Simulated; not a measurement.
# Stack of 2H-MoSSe under 1T-NiS2, upper layer turned by 180° in a perpendicular field

Wanted: the out-of-plane response of the stack of 2H-MoSSe under 1T-NiS2, upper layer turned by 180°. A positive field points along +c.

Program: an electronic-structure code. Level of theory: plane-wave DFT, PBE-D3(BJ), built-in PAW. Results are calculated unless marked as measured.

## Step 1: Starting point

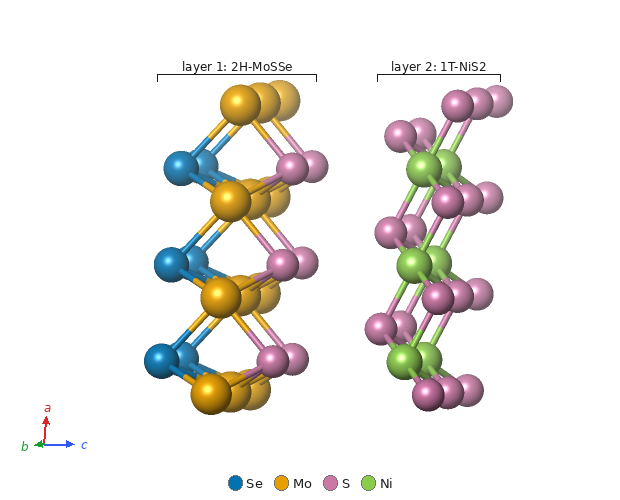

The cell as given, from the side, with the c axis across the page (selenium blue, molybdenum orange, sulfur pink, nickel green). 3×2×1 cells are drawn. Bonds to atoms that aren't drawn are left out. Some periodic images of atoms are drawn too.

The cell holds 6 atoms: 1 Se, 1 Mo, 3 S and 1 Ni. Its edges and angles: a = 3.300 Å, b = 3.300 Å, c = 47.830 Å, α = 90.0°, β = 90.0°, γ = 120.0°. Regions: layer 1: 2H-MoSSe, 3 atoms (1 Se, 1 Mo and 1 S); layer 2: 1T-NiS2, 3 atoms (2 S and 1 Ni). Vacuum lies along c.

## Step 2: Relaxation

The starting cell is a guess, so the in-plane lattice and the atoms are relaxed first, with the slab cut off from its images along the normal.

input.yaml

```yaml
crystal:
  lattice:
    - [3.3, 0.0, 0.0]
    - [-1.65, 2.8578838325, 0.0]
    - [0.0, 0.0, 47.8304841183]
  atoms:
    - { symbol: Se, position: [0.3333333333, 0.6666666667, 0.4118712232] }
    - { symbol: Mo, position: [0.0, 0.0, 0.4496802795] }
    - { symbol: S, position: [0.3333333333, 0.6666666667, 0.4828107389] }
    - { symbol: S, position: [0.6666666667, 0.3333333333, 0.545532245] }
    - { symbol: Ni, position: [0.3333333333, 0.6666666667, 0.5668305109] }
    - { symbol: S, position: [0.0, 0.0, 0.5881287768] }
  periodic: [true, true, false]
kpoints:
  mp_grid: { grid: [12, 12, 1] }
hamiltonian:
  xc: pbe
  dispersion: d3bj
scf:
  occupations: { method: fermi_dirac, width: 0.05 }
  convergence: { dr2_threshold: 1.0e-09 }
relax:
  f_tol: 0.004
  max_steps: 90
  cell: {}
output:
  write_potential: true
  write_density: true
  volumetric_format: npy
```

The run is started by

```
$ dft run input.yaml --threads 2 --pin off --max-ram 4096MiB --backend cpu --events-out ev --progress --plain --runs-dir out
```

Numbers of over 12 decimals in the logs are rounded to 6 here.

Output:

```text
Warning: relax.cell: scf.convergence.dr2_threshold = 1e-9 eV is looser than the 1.76635407341e-10 eV advised for a relaxation that steers and ends on the stress (1e-10 eV for each atom of the cell: 6, times the square of relax.cell.stress_2d_tol = 0.05 N/m over 18.4 Å (the atoms' height at the walk's start and 5 Å past either face), 2.713e-2 GPa, over a crystal's default 0.05). What an SCF threshold leaves in a stress goes as its square root, and in the free energy as the threshold itself, and one threshold admits the most on a small cell: [figures from the program's tests cut] Set scf.convergence.dr2_threshold to 1.76635407341e-10 eV or tighter. [rest of the remark cut]
Engine: dft, x86_64-unknown-linux-gnu
Pseudopotentials: kind: paw
Pseudopotential: Se, paw, valence charge 16, recommended cutoff 420 eV (normal), Se.paw
Pseudopotential: Mo, paw, valence charge 14, recommended cutoff 420 eV (normal), Mo.paw
Pseudopotential: S, paw, valence charge 6, recommended cutoff 420 eV (normal), S.paw
Pseudopotential: Ni, paw, valence charge 18, recommended cutoff 420 eV (normal), Ni.paw
Functional definition: PBE
  parameter kappa = 0.804
  parameter beta = 0.066725
  exchange = pbe_x(kappa = kappa, mu = beta*pi^2/3)
  correlation = pbe_c(beta = beta)
Crystal: 6 atoms, lattice volume = 451.090 Å³
Basis set: ecut = 420 eV, 8979 PW (Γ), exchange–correlation on 48×48×640 points (8 copies of the dense FFT grid, shifted against one another)
Bands: 40, of which v1, the nominal top of the filled ones, is band 33 counted from 1 (32 counted from 0)
Symmetry: 6 space group operations
Space group: P3m1 (ITA 156), of the structure as read, at distance tolerance 7.7e-5 Å
k-points: 19 of 144 (time reversal used)
Non-local potential: Se, projectors of the file, l = 0: 2, l = 1: 2, l = 2: 3, l = 3: 1
Non-local potential: Mo, projectors of the file, l = 0: 3, l = 1: 2, l = 2: 2, l = 3: 1
Non-local potential: S, projectors of the file, l = 0: 2, l = 1: 2, l = 2: 2
Non-local potential: Ni, projectors of the file, l = 0: 3, l = 1: 2, l = 2: 3, l = 3: 1
PAW form: soft (Blöchl's): semilocal exchange-correlation on the pseudo side does not see the compensation charge
PAW one-centre angular grid: Se, 590 points (default); XC on 64 Gauss nodes
PAW one-centre angular grid: Mo, 590 points (default); XC on 64 Gauss nodes
PAW one-centre angular grid: S, 110 points (default); XC on 64 Gauss nodes
PAW one-centre angular grid: Ni, 590 points (default); XC on 64 Gauss nodes
Initial density: superposition of atomic densities (neutral atoms: chi_scale 0, normalization atom), corrected by the library's trained network
Initial wavefunctions: pseudopotential atomic-orbital guess
Functional: x = pbe(κ = 0.804, μ = 0.219515), c = pbe(β = 0.066725)
SCF iter   1: F=—  HF=-18975.429170 eV  |F-HF|=—  |Δ(HF+E_count)|=         —  Δρ=3.59e-3  dr2=2.44e-1  ethr=1.77e-3  ⟨swp⟩=17.8  Hψ=5340  notcnv=0
preconditioner: auto → Resta (q_TF=auto, 1.980 Å⁻¹)  ε∞=3.1  [insulator: Δε(μ)=0.489 eV  Ē_g=7.716 eV  σ=0.050 eV  W_gap=0.98  n_scr=30 (ndim 8)  ℏωp=11.1 eV  f_vac=0.746  D(μ)=0.04/eV (n_scr^D=0)  ε∞_Penn≈3.1  vacuum switching on, ρ_ref=4.3e-3 e/Å³]
SCF iter   2: F=—  HF=-18975.467656 eV  |F-HF|=—  |Δ(HF+E_count)|=   3.85e-2  Δρ=6.88e-3  dr2=6.60e-1  ethr=3.70e-4  ⟨swp⟩=4.9  Hψ=1829  notcnv=0  defer=3  recentre
preconditioner: auto → LDOS  [insulator: Δε(μ)=0.341 eV  Ē_g=7.804 eV  σ=0.050 eV  W_gap=0.94  n_scr=30 (ndim 8)  ℏωp=11.1 eV  f_vac=0.746  D(μ)=0.13/eV (n_scr^D=2)  ε∞_Penn≈3.0  β→1.0]
SCF iter   3: F=—  HF=-18975.417950 eV  |F-HF|=—  |Δ(HF+E_count)|=   4.97e-2  Δρ=1.83e-3  dr2=2.30e-2  ethr=3.70e-4  ⟨swp⟩=4.3  Hψ=1445  notcnv=0  defer=5
SCF iter   4: F=—  HF=-18975.420780 eV  |F-HF|=—  |Δ(HF+E_count)|=   2.83e-3  Δρ=9.80e-4  dr2=1.88e-2  ethr=3.48e-5  ⟨swp⟩=3.0  Hψ=1417  notcnv=0  defer=4
SCF iter   5: F=—  HF=-18975.419563 eV  |F-HF|=—  |Δ(HF+E_count)|=   1.22e-3  Δρ=1.36e-4  dr2=1.44e-4  ethr=2.85e-5  ⟨swp⟩=2.6  Hψ=971  notcnv=0  defer=4
SCF iter   6: F=—  HF=-18975.419616 eV  |F-HF|=—  |Δ(HF+E_count)|=   5.23e-5  Δρ=9.56e-5  dr2=9.75e-5  ethr=2.17e-7  ⟨swp⟩=3.6  Hψ=1823  notcnv=0  defer=4
SCF iter   7: F=—  HF=-18975.419577 eV  |F-HF|=—  |Δ(HF+E_count)|=   3.90e-5  Δρ=1.56e-4  dr2=2.87e-4  ethr=1.48e-7  ⟨swp⟩=3.7  Hψ=1605  notcnv=0  defer=4
SCF iter   8: F=—  HF=-18975.419554 eV  |F-HF|=—  |Δ(HF+E_count)|=   2.27e-5  Δρ=1.01e-4  dr2=4.96e-5  ethr=1.48e-7  ⟨swp⟩=2.2  Hψ=980  notcnv=0  defer=4
SCF iter   9: F=—  HF=-18975.419547 eV  |F-HF|=—  |Δ(HF+E_count)|=   7.17e-6  Δρ=3.73e-5  dr2=8.11e-6  ethr=7.52e-8  ⟨swp⟩=1.5  Hψ=892  notcnv=0  defer=4
SCF iter  10: F=—  HF=-18975.419544 eV  |F-HF|=—  |Δ(HF+E_count)|=   2.73e-6  Δρ=1.12e-5  dr2=6.18e-7  ethr=1.23e-8  ⟨swp⟩=3.4  Hψ=1545  notcnv=0  defer=4
SCF iter  11: F=—  HF=-18975.419490 eV  |F-HF|=—  |Δ(HF+E_count)|=   5.41e-5  Δρ=3.13e-6  dr2=5.91e-8  ethr=9.37e-10  ⟨swp⟩=2.5  Hψ=1220  notcnv=0  defer=4
SCF iter  12: F=—  HF=-18975.419490 eV  |F-HF|=—  |Δ(HF+E_count)|=   1.84e-8  Δρ=1.05e-6  dr2=1.01e-8  ethr=8.95e-11  ⟨swp⟩=3.2  Hψ=1579  notcnv=0  defer=4
SCF iter  13: F=-18975.419490 eV  HF=-18975.419490 eV  |F-HF|=1.24e-10  |Δ(HF+E_count)|=  7.49e-10  Δρ=2.35e-7  dr2=6.47e-10  ethr=1.52e-12  ⟨swp⟩=10.4  Hψ=6748  notcnv=0
SCF 1 converged in 13 iterations: F = -18975.419490 eV  dr2 = 6.47e-10
  greatest PAW one-centre occupation: 1.000 electrons in one spin orbital (limit 2), on the Ni atom at site 4 (counted from 0), in its partial waves of l = 1
relax step   1: F+E_penalty+E_count = -18975.41949008 eV  Δ(F+E_penalty+E_count) = +0.000e0 eV  max|allowed force component| = 2.391e0 eV/Å  Δτ_max = 0.0000 Å  P = +1.154 N/m  Ω = 451.090 Å³  fix = [c, alpha, beta]  reactions: c +0.000 N/m  (13 SCF iters, accepted)
Crystal: 6 atoms, lattice volume = 445.545 Å³
Basis set: ecut = 420 eV, 8859 PW (Γ), exchange–correlation on 48×48×640 points (8 copies of the dense FFT grid, shifted against one another)
Initial density: handed on by an earlier stage of this run
Initial wavefunctions: those handed on with the density
iter 1 solved again at ethr=2.37e-4 eV; its pass at ethr=3.10e-3 eV (dr2=1.56e-1 eV) is discarded
SCF iter   1: F=—  HF=-18975.850328 eV  |F-HF|=—  |Δ(HF+E_count)|=         —  Δρ=6.30e-3  dr2=1.61e-1  ethr=2.37e-4  ⟨swp⟩=2.5  Hψ=5481  notcnv=0
preconditioner: auto → LDOS  [insulator: Δε(μ)=0.310 eV  Ē_g=7.877 eV  σ=0.050 eV  W_gap=0.90  n_scr=30 (ndim 8)  ℏωp=11.1 eV  f_vac=0.749  D(μ)=0.13/eV (n_scr^D=2)  ε∞_Penn≈3.0  β→1.0]
[...]
SCF iter   9: F=—  HF=-18975.966227 eV  |F-HF|=—  |Δ(HF+E_count)|=   5.33e-5  Δρ=8.77e-6  dr2=4.28e-7  ethr=8.03e-9  ⟨swp⟩=2.9  Hψ=1404  notcnv=0  defer=6
SCF iter  10: F=—  HF=-18975.966227 eV  |F-HF|=—  |Δ(HF+E_count)|=   4.98e-8  Δρ=6.02e-6  dr2=1.20e-7  ethr=6.49e-10  ⟨swp⟩=3.6  Hψ=1776  notcnv=0  defer=6
SCF iter  11: F=—  HF=-18975.966227 eV  |F-HF|=—  |Δ(HF+E_count)|=   1.69e-7  Δρ=1.89e-6  dr2=2.00e-8  ethr=1.81e-10  ⟨swp⟩=2.6  Hψ=1171  notcnv=0  defer=6
SCF iter  12: F=—  HF=-18975.966227 eV  |F-HF|=—  |Δ(HF+E_count)|=   1.32e-8  Δρ=5.33e-7  dr2=3.24e-9  ethr=3.03e-11  ⟨swp⟩=3.1  Hψ=1470  notcnv=0  defer=6
SCF iter  13: F=—  HF=-18975.966227 eV  |F-HF|=—  |Δ(HF+E_count)|=  4.29e-10  Δρ=3.69e-7  dr2=1.73e-9  ethr=1.52e-12  ⟨swp⟩=11.6  Hψ=5896  notcnv=0
SCF iter  14: F=—  HF=-18975.966227 eV  |F-HF|=—  |Δ(HF+E_count)|=  5.46e-10  Δρ=2.79e-7  dr2=2.18e-9  ethr=1.52e-12  ⟨swp⟩=10.6  Hψ=5229  notcnv=0
SCF iter  15: F=-18975.966227 eV  HF=-18975.966227 eV  |F-HF|=2.38e-9  |Δ(HF+E_count)|=   1.88e-9  Δρ=1.29e-7  dr2=3.40e-10  ethr=1.52e-12  ⟨swp⟩=8.4  Hψ=4956  notcnv=0
SCF 3 converged in 15 iterations: F = -18975.966227 eV  dr2 = 3.40e-10
relax step   3: F+E_penalty+E_count = -18975.96622741 eV  Δ(F+E_penalty+E_count) = -1.430e-1 eV  max|allowed force component| = 4.460e-1 eV/Å  Δτ_max = 0.1934 Å  P = +2.382 N/m  Ω = 431.848 Å³  energy of the carried Pulay correction = +6.664e-4 eV  fix = [c, alpha, beta]  reactions: c +0.000 N/m  (15 SCF iters, accepted)
[...]
relax step   4: F+E_penalty+E_count = -18975.99448856 eV  Δ(F+E_penalty+E_count) = -2.826e-2 eV  max|allowed force component| = 7.890e-2 eV/Å  Δτ_max = 0.0975 Å  P = +0.034 N/m  Ω = 440.830 Å³  energy of the carried Pulay correction = +3.518e-4 eV  fix = [c, alpha, beta]  reactions: c +0.000 N/m  (15 SCF iters, accepted)
[...]
relax step   5: F+E_penalty+E_count = -18975.99515349 eV  Δ(F+E_penalty+E_count) = -6.649e-4 eV  max|allowed force component| = 2.042e-2 eV/Å  Δτ_max = 0.0300 Å  P = +0.012 N/m  Ω = 441.197 Å³  energy of the carried Pulay correction = +3.390e-4 eV  fix = [c, alpha, beta]  reactions: c +0.000 N/m  (10 SCF iters, accepted)
[...]
relax step   6: F+E_penalty+E_count = -18975.99523161 eV  Δ(F+E_penalty+E_count) = -7.812e-5 eV  max|allowed force component| = 1.167e-3 eV/Å  Δτ_max = 0.0071 Å  P = -0.012 N/m  Ω = 440.981 Å³  energy of the carried Pulay correction = +3.465e-4 eV  fix = [c, alpha, beta]  reactions: c -0.000 N/m  (9 SCF iters, accepted)
Initial wavefunctions: pseudopotential atomic-orbital guess (no wavefunctions were taken with the density)
iter 1 solved again at ethr=1.64e-7 eV; its pass at ethr=3.10e-3 eV (dr2=1.09e-4 eV) is discarded
SCF iter   1: F=—  HF=-18975.995024 eV  |F-HF|=—  |Δ(HF+E_count)|=         —  Δρ=1.22e-5  dr2=1.01e-7  ethr=1.64e-7  ⟨swp⟩=6.6  Hψ=9036  notcnv=0
preconditioner: auto → LDOS  [insulator: Δε(μ)=0.140 eV  Ē_g=7.672 eV  σ=0.050 eV  W_gap=0.60  n_scr=30 (ndim 8)  ℏωp=11.2 eV  f_vac=0.747  D(μ)=0.56/eV (n_scr^D=6)  ε∞_Penn≈3.1  β→1.0]
SCF iter   2: F=—  HF=-18975.994929 eV  |F-HF|=—  |Δ(HF+E_count)|=   9.48e-5  Δρ=2.62e-5  dr2=2.29e-6  ethr=1.53e-10  ⟨swp⟩=4.5  Hψ=2526  notcnv=0
SCF iter   3: F=—  HF=-18975.994928 eV  |F-HF|=—  |Δ(HF+E_count)|=   5.95e-7  Δρ=1.73e-5  dr2=1.03e-6  ethr=1.53e-10  ⟨swp⟩=3.4  Hψ=1596  notcnv=0
SCF iter   4: F=—  HF=-18975.994928 eV  |F-HF|=—  |Δ(HF+E_count)|=   2.93e-7  Δρ=5.79e-6  dr2=1.20e-7  ethr=1.53e-10  ⟨swp⟩=3.0  Hψ=1419  notcnv=0
SCF iter   5: F=—  HF=-18975.994929 eV  |F-HF|=—  |Δ(HF+E_count)|=   7.30e-8  Δρ=1.39e-6  dr2=1.31e-8  ethr=1.53e-10  ⟨swp⟩=2.5  Hψ=1262  notcnv=0
SCF iter   6: F=—  HF=-18975.994929 eV  |F-HF|=—  |Δ(HF+E_count)|=   8.86e-9  Δρ=4.91e-7  dr2=5.55e-9  ethr=1.99e-11  ⟨swp⟩=3.0  Hψ=1337  notcnv=0
SCF iter   7: F=-18975.994929 eV  HF=-18975.994929 eV  |F-HF|=9.43e-9  |Δ(HF+E_count)|=  3.64e-10  Δρ=1.58e-7  dr2=1.21e-10  ethr=1.52e-12  ⟨swp⟩=14.1  Hψ=6453  notcnv=0
SCF 7 converged in 7 iterations: F = -18975.994929 eV  dr2 = 1.21e-10
relax step   7: F+E_penalty+E_count = -18975.99492853 eV  Δ(F+E_penalty+E_count) = +3.031e-4 eV  max|allowed force component| = 1.159e-3 eV/Å  Δτ_max = 0.0000 Å  P = -0.013 N/m  Ω = 440.981 Å³  fix = [c, alpha, beta]  reactions: c -0.000 N/m  stress off target by 1.34e-2 N/m on what of the cell is left free  SCF on the basis re-selected at this cell (its energy is not comparable with the rows above)  (7 SCF iters)
basis re-selected at this cell: Δ(F+E_penalty+E_count) = +3.031e-4 eV, ΔP = -0.002 N/m vs the last step (what re-selecting the basis moved, of the pressure what is left beyond the Pulay correction that the steps carried, after the strain that the cell walked since its last selection, with what the two solves' SCF thresholds leave and, on support functions, any second-order correction that the steps lacked; it is no m [...]
SCF converged after 7 iterations
Free energy (F): -18975.994929 eV
Harris-Foulkes:  -18975.994929 eV  (|F-HF|=9.43e-9)
Internal energy: -18975.989810 eV  (E = F + TS)
E sigma→0 (E₀):  -18975.992369 eV
Entropy (-TS):   -0.005118 eV (-0.853 meV/atom)
Fermi energy:    -4.912656 eV
--- Per-component energies (eV) ---
  E_band       = -1961.840631
  E_kinetic    = 1162.686245
  E_local      = -364703.599409  (includes V_loc(G=0)·N_el)
  E_nonlocal   = 262.961735
  E_hartree    = 181236.211655
  E_xc         = -664.914212
  E_vxc        = -700.412439  (∫ρ·V_xc dr)
  E_paw        = -8538.160055  (= ΣΔE_a)
  E_vpaw       = -455.897919  (= ΣTr[D̂ρ^β])
  E_aug_tail   = -0.000005  (compensation charges beyond the density's cutoff)
  E_ewald      = 172270.891950
  E_disp       = -2.067714  (pairwise vdW)
  E_smearing   = -0.005118  (= −TS)
  E_closure    = 0.000000  (closes the sum)
  Σ components = -18975.994929   (vs F -18975.994929, Δ=0.00e0)
--- Forces (eV/Å), atoms counted from 1 ---
  atom   1  Se     0.00000000     0.00000000    -0.00045839
  atom   2  Mo    -0.00000000     0.00000000     0.00115993
  atom   3  S      0.00000000     0.00000000    -0.00093106
  atom   4  S      0.00000000     0.00000000     0.00044738
  atom   5  Ni     0.00000000     0.00000000    -0.00040442
  atom   6  S      0.00000000     0.00000000     0.00019324
  max |Σ_I F_I| component: 6.69e-6 eV/Å
--- 2D stress c σ (N/m, compression-positive) ---
       -0.013429      -0.000000      -0.000000
        0.000000      -0.013429       0.000000
       -0.000000       0.000000      -0.000000
  P = ½ c Tr σ = -0.0134 N/m
--- Band table (eV; the first three rows and the last of 19) ---
  k-point 0: bands = [... 29 lower, -6.3538, -5.1469, -5.1469, -4.9674, -3.2897, -3.2897, -2.9697, -2.9697, ... 3 higher]
  k-point 1: bands = [... 29 lower, -6.2718, -5.5359, -5.2313, -5.0006, -3.6781, -3.3592, -3.1411, -2.9221, ... 3 higher]
  k-point 2: bands = [... 29 lower, -6.2359, -5.9817, -5.5031, -5.3779, -4.3897, -3.5766, -3.4951, -3.1002, ... 3 higher]
  k-point 18: bands = [... 29 lower, -7.5671, -6.7663, -6.7336, -5.7671, -4.5580, -4.5052, -4.2568, -2.7462, ... 3 higher]
  the weakly bound empty levels are not read free of the cell's end (no_gap_told)
--- Relaxed structure (6 steps of the walk, 6 accepted, 1 SCFs on fresh bases) ---
  F+E_penalty+E_count = -18975.99492853 eV   max|allowed force component| = 1.159e-3 eV/Å   (the final SCF, on the basis selected at the relaxed cell)
  cell:  # Å, volume = 440.9813 Å³
    - [3.262814, 0, 0]
    - [-1.631407, 2.825680, 0]
    - [0, 0, 47.8304841183]
  atoms:
    - { symbol: Se, position: [0.333333, 0.666667, 0.415362] }
    - { symbol: Mo, position: [-1.2335811382928859e-17, -3.083952846216891e-17, 0.450767] }
    - { symbol: S, position: [0.333333, 0.666667, 0.482423] }
    - { symbol: S, position: [0.666667, 0.333333, 0.540314] }
    - { symbol: Ni, position: [0.333333, 0.666667, 0.565387] }
    - { symbol: S, position: [-1.2335811382928868e-17, -3.0839528462168936e-17, 0.590601] }
```

It took 8.1 min on 2 threads of AMD EPYC (Zen 3), shared host; peak memory 0.84 GiB; 14 min of CPU time.

This run has no spin polarisation, although Ni can carry a moment.

Step by step:

| step | energy less that of the first step (eV) | largest force component (eV/Å) | volume (Å³) |
| --- | --- | --- | --- |
| 1 | 0.0000 | 2.3908 | 451.09 |
| 2 | -0.4037 | 1.9153 | 445.54 |
| 3 | -0.5467 | 0.4460 | 431.85 |
| 4 | -0.5750 | 0.0789 | 440.83 |
| 5 | -0.5757 | 0.0204 | 441.20 |
| 6 | -0.5757 | 0.0012 | 440.98 |
| 7* | -0.5754 | 0.0012 | 440.98 |

Relaxation steps marked * repeat the geometry before them on a plane-wave basis chosen anew for their cell, so energy and pressure can jump there.

The run keeps the 6 symmetry operations that it works with, so distortions that break them were not tested.

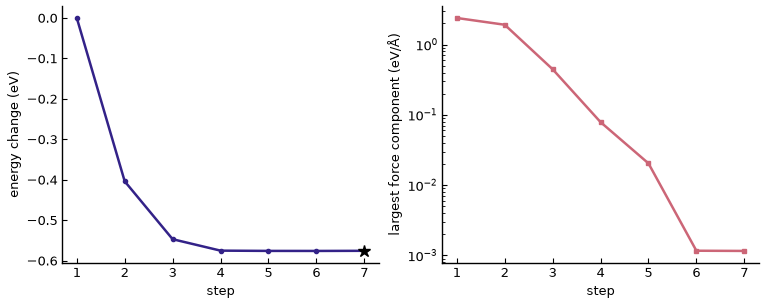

Energy and largest force along the relaxation. Stars mark steps on a basis chosen anew.

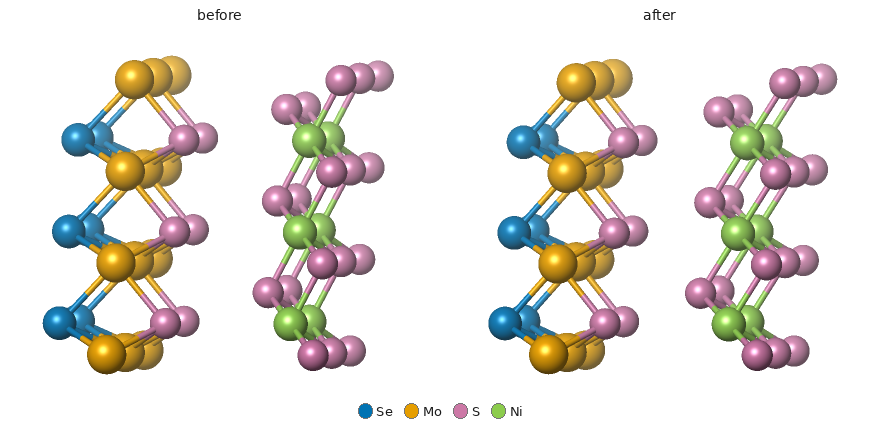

The structure before and after the relaxation, drawn at the same scale. Bonds to atoms that aren't drawn are left out.

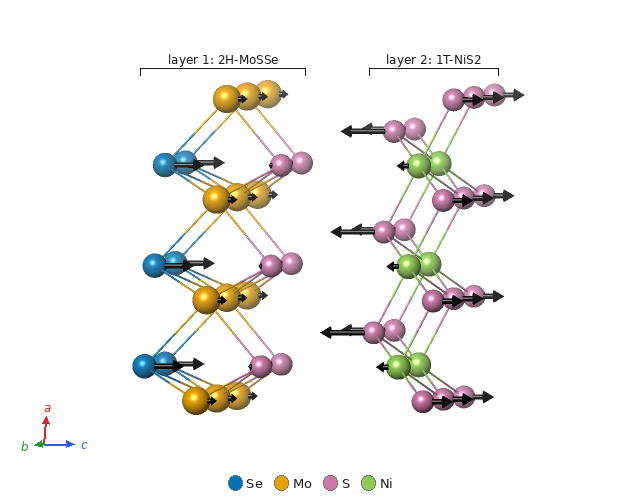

Displacements in the relaxation, exaggerated, measured against the changing cell; the longest in the cell stands for 0.25 Å. Bonds to atoms that aren't drawn are left out. 3×2×1 cells are drawn. Some periodic images of atoms are drawn too.

| cell as run | before | after | change |
| --- | --- | --- | --- |
| a (Å) | 3.300 | 3.263 | -1.1 % |
| b (Å) | 3.300 | 3.263 | -1.1 % |

The atoms that moved most (Å, along periodic axes as changes of fractional coordinates times the final cell, across vacuum about the mean position):

| atom | dx | dy | dz | length |
| --- | --- | --- | --- | --- |
| S4 | 0.000 | 0.000 | -0.250 | 0.250 |
| Se1 | 0.000 | 0.000 | 0.167 | 0.167 |
| S6 | 0.000 | 0.000 | 0.118 | 0.118 |
| Ni5 | 0.000 | 0.000 | -0.069 | 0.069 |
| Mo2 | 0.000 | 0.000 | 0.052 | 0.052 |
| S3 | 0.000 | 0.000 | -0.019 | 0.019 |

Final coordinates:

```xyz
6
Lattice="3.2628 0.0000 0.0000 -1.6314 2.8257 0.0000 0.0000 0.0000 47.8305" Properties=species:S:1:pos:R:3
Se    0.0000    1.8838   19.8669
Mo    0.0000    0.0000   21.5604
S     0.0000    1.8838   23.0745
S     1.6314    0.9419   25.8435
Ni    0.0000    1.8838   27.0427
S     0.0000    0.0000   28.2487
```

This step gave:

```
energy at zero smearing : -18975.9924 eV
```

The lattice constant a goes from 3.300 to 3.263 Å.

[end of part 1 of 2]

[Logs are printed without paths, hosts, clocks, repeated set-up lines and the standing remarks that a program may print on its own settings, such as how far it seeks lower states.]

[Hosts, paths, dates, database ids (printed as entryN), source tags and the programs' standing remarks are cut or masked in the printed files.]

[Maps of the electrostatic potential energy from the program leave out the sawtooth potential of an applied field or a dipole correction, so their vacuum need not be flat; planar profiles and work functions include it.]
